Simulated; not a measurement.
# Single-point calculation, with input and output: Be3Si

- system: Be3Si (Pm-3m, 4 atoms in the cell)
- method: DFT PBE, scalar-relativistic, plane waves, PAW, no spin polarisation

The structure was made by swapping elements on the sites of another compound; it need not be a known phase. It belongs to a series of runs on one base structure; here: Cu3Au (L1_2) type (Pm-3m, No. 221).

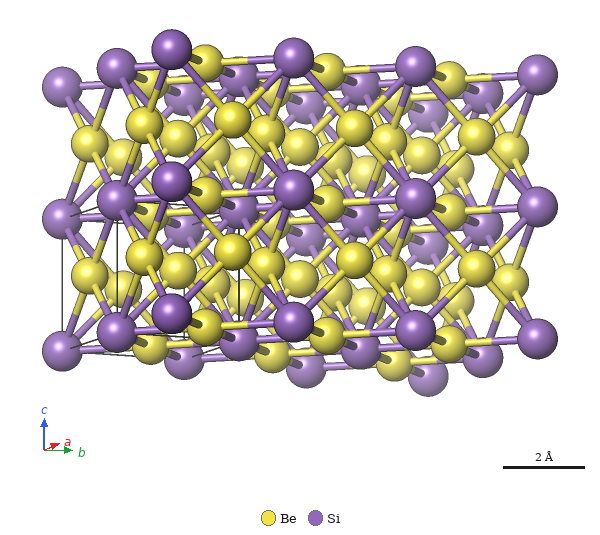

*The input geometry (ball-and-stick view of the cell of the calculation, repeated 2 × 3 × 2, seen at an oblique angle).*

### The input
```yaml
crystal:
  lattice:
    - [3.3257914523, 0.0, 0.0]
    - [0.0, 3.3257914523, 0.0]
    - [0.0, 0.0, 3.3257914523]
  atoms:
    - { symbol: Be, position: [0.0, 0.5, 0.5] }
    - { symbol: Be, position: [0.5, 0.0, 0.5] }
    - { symbol: Be, position: [0.5, 0.5, 0.0] }
    - { symbol: Si, position: [0.0, 0.0, 0.0] }
basis:
  ecutwfc: 420
kpoints:
  mp_grid: { grid: [6, 6, 6] }
hamiltonian:
  xc: pbe
scf:
  occupations: { method: gaussian, width: 0.1 }
  lower_state_search: "off"
output:
  forces: true
  stress: true
  eigenvalues: true
```

Command:
```bash
dft run input.yaml --threads 1 --pin off --max-ram 2560MiB --backend cpu --events-out ev --progress --plain --runs-dir out
```

### Log
```
Engine: dft, aarch64-unknown-linux-gnu
Pseudopotentials: kind: paw
Pseudopotential: Be, paw, valence charge 2, recommended cutoff 420 eV (normal), Be.paw
Pseudopotential: Si, paw, valence charge 4, recommended cutoff 420 eV (normal), Si.paw
Functional definition: PBE
  parameter kappa = 0.804
  parameter beta = 0.06672455060314922
  exchange = pbe_x(kappa = kappa, mu = beta*pi^2/3)
  correlation = pbe_c(beta = beta)
Crystal: 4 atoms, lattice volume = 36.786 Å³
Basis set: ecut = 420 eV, 739 PW (Γ), exchange–correlation on 48×48×48 points (8 copies of the dense FFT grid, shifted against one another)
Bands: 9, of which v1, the nominal top of the filled ones, is band 5 counted from 1 (4 counted from 0)
Symmetry: 48 space group operations
Space group: Pm-3m (ITA 221), of the structure as read, at distance tolerance 3.3e-5 Å
k-points: 20 of 216
Non-local potential: Be, projectors of the file, l = 0: 2, l = 1: 2, l = 2: 1
Non-local potential: Si, projectors of the file, l = 0: 2, l = 1: 2, l = 2: 2
PAW form: soft (Blöchl's): semilocal exchange-correlation on the pseudo side does not see the compensation charge
PAW one-centre angular grid: Be, 110 points (default); XC on 64 Gauss nodes
PAW one-centre angular grid: Si, 110 points (default); XC on 64 Gauss nodes
Initial density: superposition of atomic densities (neutral atoms: chi_scale 0, normalization atom), corrected by the library's trained network
Initial wavefunctions: pseudopotential atomic-orbital guess
Functional: x = pbe(κ = 0.804, μ = 0.2195149727645171), c = pbe(β = 0.06672455060314922)
SCF iter   1: F=—  HF=-912.937163 eV  |F-HF|=—  |Δ(HF+E_count)|=         —  Δρ=2.93e-3  dr2=4.38e-3  ethr=1.77e-3  ⟨swp⟩=5.1  Hψ=1343  notcnv=0
preconditioner: auto → none  [metal: Δε(μ)=0.047 eV  Ē_g=9.264 eV  σ=0.100 eV  W_gap=0.26  n_scr=6 (ndim 8)  ℏωp=19.4 eV  f_vac=0.000  D(μ)=1.75/eV (n_scr^D=18)  sad-step TF]
SCF iter   2: F=—  HF=-912.936036 eV  |F-HF|=—  |Δ(HF+E_count)|=   1.13e-3  Δρ=1.64e-3  dr2=1.32e-3  ethr=4.38e-5  ⟨swp⟩=1.0  Hψ=340  notcnv=0
SCF iter   3: F=—  HF=-912.935643 eV  |F-HF|=—  |Δ(HF+E_count)|=   3.93e-4  Δρ=7.51e-5  dr2=2.14e-6  ethr=1.32e-5  ⟨swp⟩=2.5  Hψ=279  notcnv=0
SCF iter   4: F=—  HF=-912.935467 eV  |F-HF|=—  |Δ(HF+E_count)|=   1.76e-4  Δρ=1.42e-5  dr2=1.19e-7  ethr=2.14e-8  ⟨swp⟩=2.0  Hψ=274  notcnv=0
iter 5 did not close the SCF: its close was put off for the readings that it lacked (scf_convergence_deferred on its scf_iter line)
SCF iter   5: F=-912.935467 eV  HF=-912.935467 eV  |F-HF|=9.55e-10  |Δ(HF+E_count)|=   8.54e-8  Δρ=2.06e-6  dr2=1.65e-9  ethr=1.19e-9  ⟨swp⟩=2.1  Hψ=271  notcnv=0
SCF iter   6: F=-912.935467 eV  HF=-912.935467 eV  |F-HF|=1.18e-11  |Δ(HF+E_count)|=  5.61e-10  Δρ=1.89e-7  dr2=1.78e-11  ethr=1.65e-11  ⟨swp⟩=2.6  Hψ=660  notcnv=0
SCF 1 converged in 6 iterations: F = -912.935467 eV  dr2 = 1.78e-11
  greatest PAW one-centre occupation: 0.633 electrons in one spin orbital (limit 2), on the Si atom at site 3 (counted from 0), in its partial waves of l = 0
SCF converged after 6 iterations
Free energy (F): -912.935467 eV
Harris-Foulkes:  -912.935467 eV  (|F-HF|=1.18e-11)
Internal energy: -912.926207 eV  (E = F + TS)
E sigma→0 (E₀):  -912.930837 eV
Entropy (-TS):   -0.009260 eV (-2.315 meV/atom)
Fermi energy:    9.701911 eV
--- Per-component energies (eV) ---
  E_band       = 41.497696
  E_kinetic    = 106.576992
  E_local      = 9.169588  (includes V_loc(G=0)·N_el)
  E_nonlocal   = 39.798806
  E_hartree    = 2.234621
  E_xc         = -116.371953
  E_vxc        = -111.705084  (∫ρ·V_xc dr)
  E_paw        = -691.552661  (= ΣΔE_a)
  E_vpaw       = -6.811840  (= ΣTr[D̂ρ^β])
  E_aug_tail   = 0.000004  (compensation charges beyond the density's cutoff)
  E_ewald      = -262.781605
  E_smearing   = -0.009260  (= −TS)
  E_closure    = 0.000000  (closes the sum)
  Σ components = -912.935467   (vs F -912.935467, Δ=0.00e0)
--- Forces (eV/Å), atoms counted from 1 ---
  atom   1  Be     0.00000000     0.00000000     0.00000000
  atom   2  Be    -0.00000000     0.00000000    -0.00000000
  atom   3  Be    -0.00000000    -0.00000000     0.00000000
  atom   4  Si    -0.00000000     0.00000000     0.00000000
  max |Σ_I F_I| component: 1.24e-30 eV/Å
--- Stress (GPa, compression-positive) ---
        9.392479       0.000000       0.000000
       -0.000000       9.392479       0.000000
       -0.000000      -0.000000       9.392479
  P = ⅓ Tr σ = 9.3925 GPa (93.925 kbar)
--- Band table (eV; the first three rows and the last of 20) ---
  k-point 0: bands = ["-3.6056", "6.1706", "6.1706", "6.1706", "10.5258", "10.9578", "10.9578", "17.4618", "17.4618"]
  k-point 1: bands = ["-3.3114", "4.3066", "6.5228", "6.5228", "10.8796", "10.8817", "13.3386", "14.8963", "14.8963"]
  k-point 2: bands = ["-2.4753", "1.8003", "7.5732", "7.5732", "10.7282", "11.4419", "11.8352", "11.8352", "15.5294"]
  k-point 19: bands = ["3.4518", "3.4518", "3.4518", "3.8042", "5.0274", "8.2075", "8.2075", "8.2075", "23.6758"]
```

### Key numbers

| quantity | value |
| --- | --- |
| outcome | converged |
| space group (tolerance 0.01 Å) | Pm-3m (221) |
| electrons treated | 10 |
| free energy | −912.9355 eV |
| Fermi energy | 9.702 eV |
| gap on the k-point mesh | none (metallic) |
| pressure | 9.39 GPa |
| largest force (length of the vector) | under 0.001 eV/Å |
| hardware | 1 thread of Arm Neoverse V1, 112 GiB of memory available, shared host |
| wall time | 0.77 s |
| peak memory | 0.26 GiB |

The cell is under a pressure of 9.4 GPa at this level, so it is not at its equilibrium volume.
